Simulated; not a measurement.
**SiC: response to strain, displacements and fields**

The task, for SiC: follow the modes with volume and follow cell and modes under pressure.

Method: DFT PBEsol, scalar-relativistic, plane waves, PAW.

1 further run of the same task is left out (set aside as unsound or not needed).

## (1) Starting point

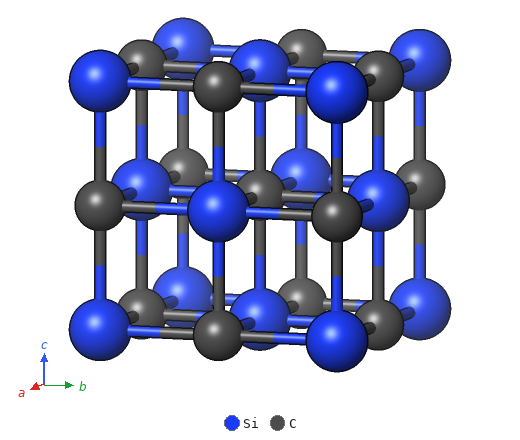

Start, viewed slightly off an axis; silicon blue, carbon dark grey. Atoms on the faces are drawn again on the opposite ones. The cell drawn here is the conventional one.

Coordinates:

```cif
data_structure
_symmetry_space_group_name_H-M 'Fm-3m'
_symmetry_Int_Tables_number 225
_cell_length_a 4.0365
_cell_length_b 4.0365
_cell_length_c 4.0365
_cell_angle_alpha 90.000
_cell_angle_beta 90.000
_cell_angle_gamma 90.000
_cell_volume 65.77
loop_
_atom_site_label
_atom_site_type_symbol
_atom_site_symmetry_multiplicity
_atom_site_Wyckoff_symbol
_atom_site_fract_x
_atom_site_fract_y
_atom_site_fract_z
_atom_site_occupancy
Si1 Si 4 a 0.00000 0.00000 0.00000 1
C1 C 4 b 0.50000 0.00000 0.00000 1
```

This cell was relaxed beforehand with the same method: volume 8.22 Å³/atom, gap on the mesh none (metal).

## (2) The cell at 0.98 of its volume

input.yaml reads:

```yaml
crystal:
  lattice:
    - [0.0, 2.0046977429, 2.0046977429]
    - [2.0046977429, 0.0, 2.0046977429]
    - [2.0046977429, 2.0046977429, 0.0]
  atoms:
    - { symbol: Si, position: [0.0, 0.0, 0.0] }
    - { symbol: C, position: [0.5, 0.5, 0.5] }
basis:
  ecutwfc: 420
kpoints:
  mp_grid: { grid: [18, 18, 18] }
hamiltonian:
  xc: pbesol
scf:
  occupations: { method: fermi_dirac, width: 0.15 }
output:
  forces: true
  stress: true
  eigenvalues: true
```

Launch:

```sh
dft run input.yaml --threads 1 --pin off --max-ram 2560MiB --backend cpu --events-out ev --progress --plain --runs-dir out
```

Log, cut to the lines that bear on the results:

```text
Warning: RAYON_NUM_THREADS=1 ignored (pool sized by the plan → 1); use --threads N
[...]
Pseudopotentials: kind: paw
Pseudopotential: Si, paw, valence charge 4, recommended cutoff 420 eV (normal), Si.paw
Pseudopotential: C, paw, valence charge 4, recommended cutoff 420 eV (normal), C.paw
Functional definition: PBEsol
[...]
Crystal: 2 atoms, lattice volume = 16.113 Å³
Basis set: ecut = 420 eV, 331 PW (Γ), exchange–correlation on 40×40×40 points (8 copies of the dense FFT grid, shifted against one another)
Bands: 8, of which v1, the nominal top of the filled ones, is band 4 counted from 1 (3 counted from 0)
Symmetry: 48 space group operations
Space group: Fm-3m (ITA 225), of the structure as read, at distance tolerance 2.5e-5 Å
[...]
SCF converged after 6 iterations
Free energy (F): -867.400755 eV
[...]
E sigma→0 (E₀):  -867.392570 eV
Entropy (-TS):   -0.016369 eV (-8.185 meV/atom)
Fermi energy:    14.613163 eV
[...]
--- Forces (eV/Å), atoms counted from 1 ---
  atom   1  Si    -0.00000000     0.00000000    -0.00000000
  atom   2  C      0.00000000    -0.00000000     0.00000000
[...]
--- Stress (GPa, compression-positive) ---
        5.425080       0.000000      -0.000000
        0.000000       5.425080       0.000000
        0.000000       0.000000       5.425080
  P = ⅓ Tr σ = 5.4251 GPa (54.251 kbar)
--- Band table (eV; the first three rows and the last of 195) ---
  k-point 0: bands = ["-4.2533", "14.5694", "14.5694", "14.5694", "22.5864", "23.4320", "23.4320", "23.4320"]
[...]
```

Run time: 2 s. Hardware: 1 thread of Arm Neoverse V1, shared host; peak memory 0.29 GiB.

## (3) Phonons at Γ at 0.98 V

input.yaml: that of step 2 with these lines changed.

```diff
@@ -17,4 +17,5 @@
 output:
-  forces: true
-  stress: true
   eigenvalues: true
+phonons:
+  method: dfpt
+  eigenvectors: true
```

Launch:

```sh
dft run input.yaml --threads 1 --pin off --max-ram 2560MiB --backend cpu --events-out ev --progress --plain --runs-dir out
```

Log, cut to the lines that bear on the results:

```text
Warning: RAYON_NUM_THREADS=1 ignored (pool sized by the plan → 1); use --threads N
[...]
[... 4 set-up lines as earlier in the session ...]
[...]
Crystal: 2 atoms, lattice volume = 16.113 Å³
[...]
  k mesh reduced under 8 symmetry operations, with k and −k counted as one. Each operation leaves every solved perturbation unchanged. A smaller set is not used because it would not reduce the number of displacements times k-points to solve
  ASR residual: 3.086e-5 → 0.000e0 eV/Å²; symmetrization residual: 3.656e-7 eV/Å²
  ASR residual per site (eV/Å²): 3.09e-5 9.50e-6
  Γ frequencies (cm⁻¹): 0.00 0.00 0.00 448.80 448.80 448.80
  non-analytic LO–TO correction: not included (Born effective charges unavailable; polar crystals: no LO–TO splitting at Γ)
```

Run time: 15 s. Hardware: 1 thread of Arm Neoverse V1, shared host; peak memory 0.46 GiB.

The optical modes at Γ, the three translations left out (i: imaginary):

```
cm⁻¹   meV  modes
 449  55.6      3
```

## (4) The cell at 1.02 of its volume

input.yaml reads:

```yaml
crystal:
  lattice:
    - [0.0, 2.0316096488, 2.0316096488]
    - [2.0316096488, 0.0, 2.0316096488]
    - [2.0316096488, 2.0316096488, 0.0]
  atoms:
    - { symbol: Si, position: [0.0, 0.0, 0.0] }
    - { symbol: C, position: [0.5, 0.5, 0.5] }
basis:
  ecutwfc: 420
kpoints:
  mp_grid: { grid: [18, 18, 18] }
hamiltonian:
  xc: pbesol
scf:
  occupations: { method: fermi_dirac, width: 0.15 }
output:
  forces: true
  stress: true
  eigenvalues: true
```

Launch:

```sh
dft run input.yaml --threads 1 --pin off --max-ram 2560MiB --backend cpu --events-out ev --progress --plain --runs-dir out
```

Log, cut to the lines that bear on the results:

```text
Warning: RAYON_NUM_THREADS=1 ignored (pool sized by the plan → 1); use --threads N
[...]
[... 4 set-up lines as earlier in the session ...]
[...]
Crystal: 2 atoms, lattice volume = 16.771 Å³
[...]
--- Forces (eV/Å), atoms counted from 1 ---
  atom   1  Si    -0.00000000     0.00000000    -0.00000000
  atom   2  C      0.00000000    -0.00000000    -0.00000000
[...]
--- Stress (GPa, compression-positive) ---
       -4.873715       0.000000      -0.000000
       -0.000000      -4.873715       0.000000
        0.000000       0.000000      -4.873715
  P = ⅓ Tr σ = -4.8737 GPa (-48.737 kbar)
--- Band table (eV; the first three rows and the last of 195) ---
  k-point 0: bands = ["-4.4763", "13.8744", "13.8744", "13.8744", "21.1750", "22.7268", "22.7268", "22.7268"]
[...]
```

Wall time 2 s (1 thread of Arm Neoverse V1, shared host); peak memory 0.29 GiB.

## (5) Phonons at Γ at 1.02 V

input.yaml: that of step 4 with these lines changed.

```diff
@@ -17,4 +17,5 @@
 output:
-  forces: true
-  stress: true
   eigenvalues: true
+phonons:
+  method: dfpt
+  eigenvectors: true
```

Launch:

```sh
dft run input.yaml --threads 1 --pin off --max-ram 2560MiB --backend cpu --events-out ev --progress --plain --runs-dir out
```

Log, cut to the lines that bear on the results:

```text
Warning: RAYON_NUM_THREADS=1 ignored (pool sized by the plan → 1); use --threads N
[...]
[... 4 set-up lines as earlier in the session ...]
[...]
Crystal: 2 atoms, lattice volume = 16.771 Å³
[...]
  k mesh reduced under 8 symmetry operations, with k and −k counted as one. Each operation leaves every solved perturbation unchanged. A smaller set is not used because it would not reduce the number of displacements times k-points to solve
  ASR residual: 3.043e-5 → 0.000e0 eV/Å²; symmetrization residual: 3.892e-7 eV/Å²
  ASR residual per site (eV/Å²): 3.04e-5 1.17e-6
  Γ frequencies (cm⁻¹): 0.00 0.00 0.00 384.34 384.34 384.34
  non-analytic LO–TO correction: not included (Born effective charges unavailable; polar crystals: no LO–TO splitting at Γ)
```

Run time: 16 s. Hardware: 1 thread of Arm Neoverse V1, shared host; peak memory 0.47 GiB.

The optical modes at Γ, the three translations left out (i: imaginary):

```
cm⁻¹    THz  modes
 384  11.52      3
```

## (6) How the modes move with volume

γ = −d ln ν / d ln V from the cells at 0.98 and 1.02 of the volume, modes matched by rank (crossings can mismatch them); frequencies in cm⁻¹:

```
0.98 V    V  1.02 V     γ
   449  417     384  3.88
```

The strained cells stand under 5.43 and -4.87 GPa, so B = −dP/d ln V ≈ 257 GPa.

(Part 1 of 3 ends here.)
